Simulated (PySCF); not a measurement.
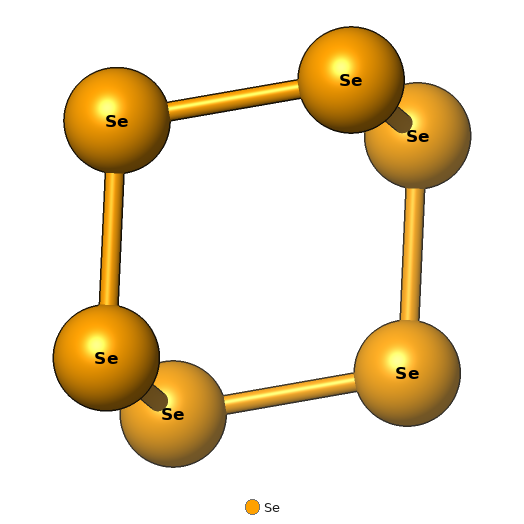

Computed geometry: GFN2-xTB optimisation. No frequency run is at hand to confirm it as a minimum. Method: B3LYP/def2-SVPD, gas phase (PySCF 2.14.0). Excitations: vertical, linear response.

Predict the main results.

The species is Se6 (`[Se]1[Se][Se][Se][Se][Se]1`).
- HOMO energy (Kohn–Sham orbital): −6.57 eV
- LUMO energy (Kohn–Sham orbital): −2.96 eV
- HOMO–LUMO gap: 3.61 eV
- mean static polarisability: 170.3 bohr³
- lowest vertical singlet excitation: 2.74 eV
- its oscillator strength: 0.000

The geometry is semi-empirical. Around Se such bond lengths and angles can be off by a tenth of an ångström or more and by several degrees, and values that hang on the shape move with them.

Time and hardware: the TDDFT B3LYP/def2-SVPD run behind this (6 atoms in its input) needed 73 s of wall time on one thread (processor not recorded).
